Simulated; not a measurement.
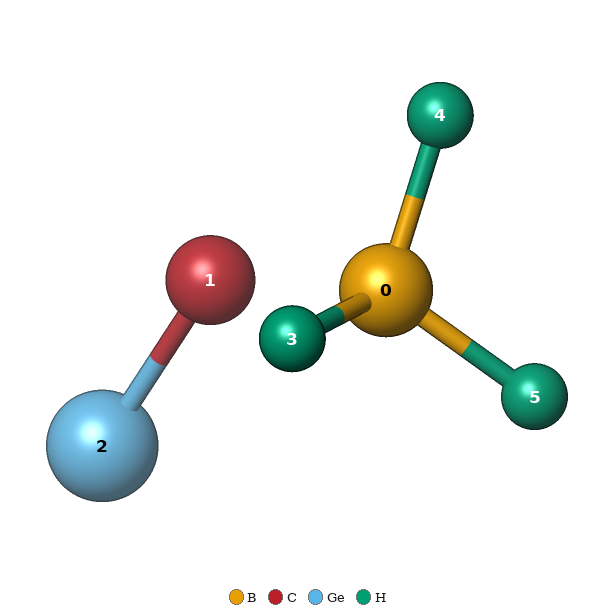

Starting geometry of the run. Atoms are numbered from 0, in the order of the input.

Input file:

```yaml
crystal:
  periodic: [false, false, false]
  atoms:
    - {symbol: B, position_ang: [-0.206890, 0.458867, -0.215203]}
    - {symbol: C, position_ang: [0.907317, -1.036120, 0.239090]}
    - {symbol: Ge, position_ang: [0.643382, -2.062992, 1.125338]}
    - {symbol: H, position_ang: [-1.190076, 0.144606, -0.722238]}
    - {symbol: H, position_ang: [0.439895, 1.027245, -0.977512]}
    - {symbol: H, position_ang: [-0.416055, 1.147725, 0.681583]}
basis:
  gaussian: {orbitals: def2-SVP}
hamiltonian: {xc: pbe, dispersion: d4}
relax: {f_tol: 0.03, max_steps: 250}
```

Command:

```sh
dft run in.yaml --threads 2 --pin off --events-out ev --progress --plain --max-ram 4352MiB
```

Result (its end):

```
mean field -58259.51964907 eV, -2140.9978573827 hartree, gradient 9.9e-6 eV, S^2 0.000000; 1 other end points of the search recorded, 0 dependent functions left out
the calculation of the forces begins
reference -58259.51967886 eV, -2140.9978584773 hartree; 23, 23 occupied and 52, 52 virtual orbitals, 837 factors
Total energy: -58259.63118027 eV, -2141.0019560787 hartree
Atom 0 at    -0.393408     0.431712    -0.033852 Å, force     0.000401    -0.001992    -0.000216 eV/Å
Atom 1 at     0.923528    -0.195695     0.103223 Å, force     0.006089     0.000096     0.000622 eV/Å
Atom 2 at    -0.058644    -1.785661     0.085883 Å, force    -0.000422    -0.000155     0.000240 eV/Å
Atom 3 at    -1.362794    -0.448691    -0.079113 Å, force    -0.002974    -0.000410    -0.000502 eV/Å
Atom 4 at     1.962262     0.144306     0.176787 Å, force    -0.001825    -0.000134    -0.000284 eV/Å
Atom 5 at    -0.893372     1.533359    -0.121870 Å, force    -0.001269     0.002595     0.000141 eV/Å
Dipole moment:     0.057869    -0.201237     0.013170 e Å
```

Timing: the calculation behind this (6 atoms in its input) took 31 s on 2 threads of Arm Neoverse V1. The host was shared, so the time is rough. The program was a development build.
